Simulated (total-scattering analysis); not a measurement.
# Zinc-blende CuI: G(r) peak by peak

64 atoms of zinc-blende CuI at 750 K were simulated by ab initio molecular dynamics, DFT, PBEsol, plane waves, PAW, Langevin thermostat, no spin, fixed volume, run in the unnamed code. The density is 5.57 g/cm³. All curves are averages over 6.4 ps.

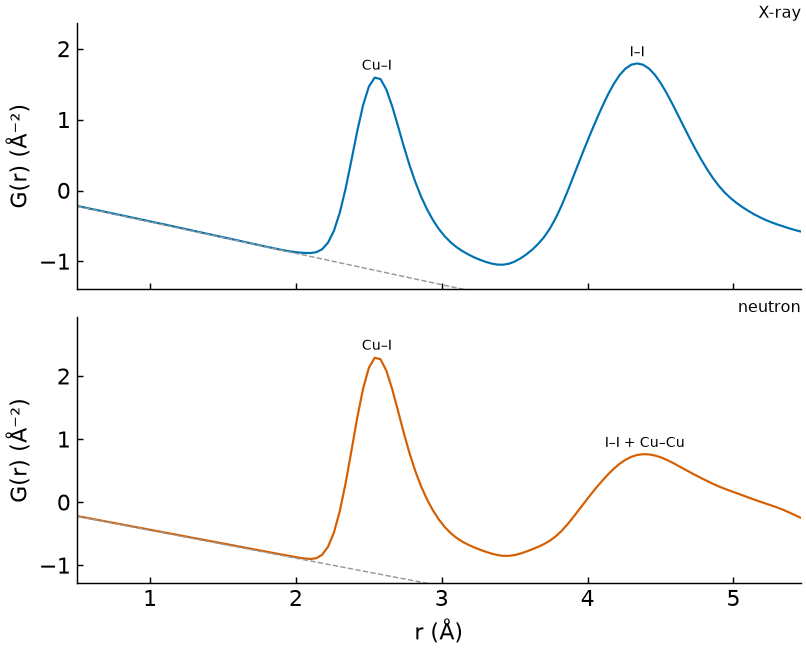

In the X-ray curve the peak at 2.55 Å comes mainly from Cu–I pairs and that at 4.34 Å from I–I pairs. In the neutron curve the peak at 2.55 Å comes mainly from Cu–I pairs and that at 4.39 Å from I–I and Cu–Cu pairs together. X-rays bring out I–I (42 % of their weight at Q = 0, 17 % for neutrons), neutrons Cu–Cu (35 % against 13 %). Cu atoms leave their sites and diffuse through the crystal in this run. The dashed line is −4πρ₀r, with 0.0352 atoms per Å³; G(r) runs along it at small r, where there are no pairs. The curves include the broadening of a measurement up to Q = 25 Å⁻¹ with a Lorch window.

Cost of the run (unnamed code, dynamics of 2838 steps, PBEsol, CuI, 64 atoms, k-mesh 1×1×1, cutoff 420 eV): 27 min of wall time on 1 × NVIDIA GB200 (shared by up to 2 runs) with 16 threads of Arm Neoverse V2, shared host.
